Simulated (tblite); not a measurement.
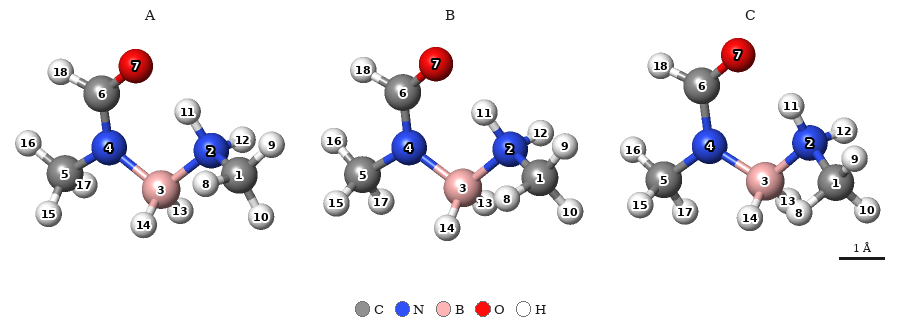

3 geometries from one relaxation of C3H11BN2O, in shuffled order. The picture is a ball-and-stick view, seen at a tilt.

Level of theory: tblite 0.8.0, GFN2-xTB geometry optimisation, gas phase. 

> Order the frames from highest to lowest energy.

C, B, A. They are steps 0, 32, 103, at +90.6 kJ/mol, +4.41 kJ/mol relative to the last. The energy falls by 90.6 kJ/mol in 103 geometry steps. The largest move after the best rigid fit is that of H8, 0.86 Å. By element the largest moves are H 0.86 Å, O 0.37 Å, C 0.23 Å, B 0.21 Å, N 0.19 Å. Some distances before and after: N4–C6 1.420 → 1.311 Å, N2–B3 1.526 → 1.604 Å, C1–H8 1.125 → 1.087 Å, N4–C5 1.473 → 1.440 Å. Among the angles between lasting bonds that change: C1–N2–B3 104.1° → 116.9°, B3–N2–H11 113.1° → 101.1°, H9–C1–H10 114.5° → 109.1°. Groups turn about C1–N2 by about 25°, N4–C5 by about 20°.

Run time: the GFN2-xTB geometry optimisation behind this (18 atoms in its input) took 1.8 s of wall time on one thread of Intel Xeon at 2.5 GHz, with a peak memory of 0.18 GiB. The host was shared, so the time is rough.
